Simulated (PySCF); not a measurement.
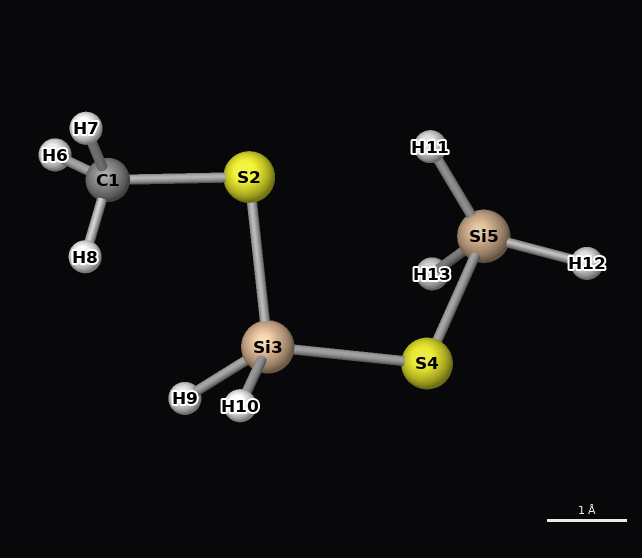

The view is orthographic, and the bar gives the scale. Geometry: a frame of a GFN2-xTB molecular-dynamics simulation, not a minimum.

Reconstruct the coordinates (Å) as seen: x to the right, y up, z towards the viewer, origin at the mean of the atomic positions.

```xyz
13
CH8S2Si2
C   -2.18   0.97   1.01
S   -0.39   1.00   0.60
Si  -0.15  -1.15   0.42
S    1.87  -1.36  -0.29
Si   2.59   0.25  -1.51
H   -2.85   1.29   0.13
H   -2.45   1.62   1.86
H   -2.47  -0.01   1.33
H   -1.20  -1.80  -0.31
H   -0.50  -1.89   1.66
H    1.91   1.39  -1.08
H    3.89  -0.09  -1.12
H    1.93  -0.22  -2.69
```

Time and hardware: the PBE0/pcSseg-1 NMR shielding run behind this (13 atoms in its input) needed 39 s of wall time on one thread (processor not recorded).
